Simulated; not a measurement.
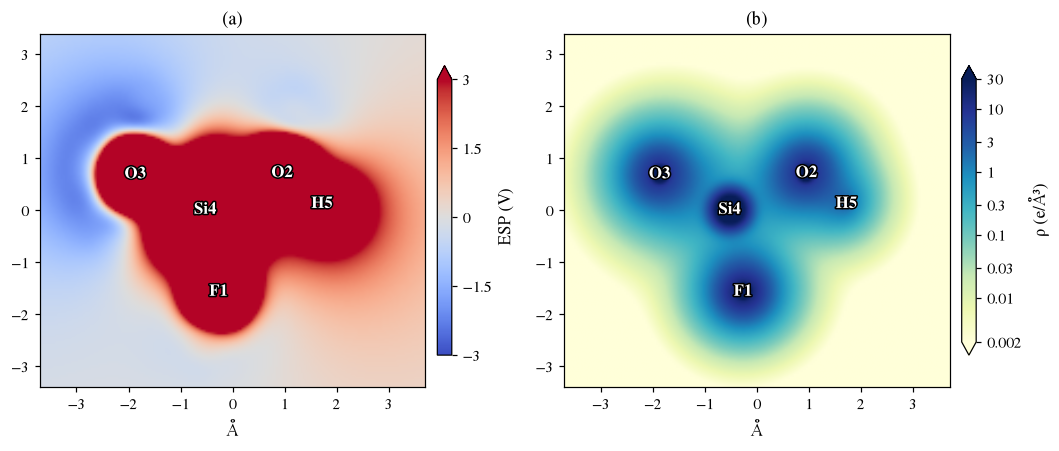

The picture shows: FHO2Si (SMILES O=[Si](O)F). (a) electrostatic potential; (b) total electron density on the molecular plane.

Geometry: B3LYP/6-31G*.

Level of theory: isolated molecule in a Gaussian basis; Kohn-Sham density functional theory, functional PBE0.

The calculation's input:

```
crystal:
  periodic: [false, false, false]
  atoms:
    - {symbol: F, position_ang: [1.793938, 0.075594, -0.430607]}
    - {symbol: O, position_ang: [-0.650620, -0.742280, -0.624785]}
    - {symbol: O, position_ang: [-0.013033, 1.125771, 1.393084]}
    - {symbol: Si, position_ang: [0.343529, 0.233437, 0.218739]}
    - {symbol: H, position_ang: [-0.250684, -1.245661, -1.350611]}
basis:
  gaussian:
    orbitals: def2-TZVPD
hamiltonian:
  xc: pbe0
output:
  forces: true
  orbitals: {seedname: orbitals}
magnetization:
  spin_polarized: false
```

Command:

```sh
dft run input.yaml --threads 1 --pin off --max-ram 2610MiB --events-out events.jsonl --progress --plain --runs-dir runs
```

> What does the map show?

Atoms in the plane: F, O, Si and H. Si–O (1.52 Å): ρ is about 1.5 e/Å³ halfway. Si–F (1.60 Å): the density is about 1.2 e/Å³ at the midpoint. O–H (0.97 Å): the density is about 3.7 e/Å³ at the midpoint. Si–O (1.63 Å): ρ at the midpoint is about 1.2 e/Å³. Outside the dense part of the molecule the potential is most negative (−2.4 V) near O3.

Run time: the run behind this (5 atoms in its input) took 13 s of wall time on one thread of Intel Xeon at 2.5 GHz (Skylake/Cascade Lake). The host was shared with other jobs. The program was a development build.
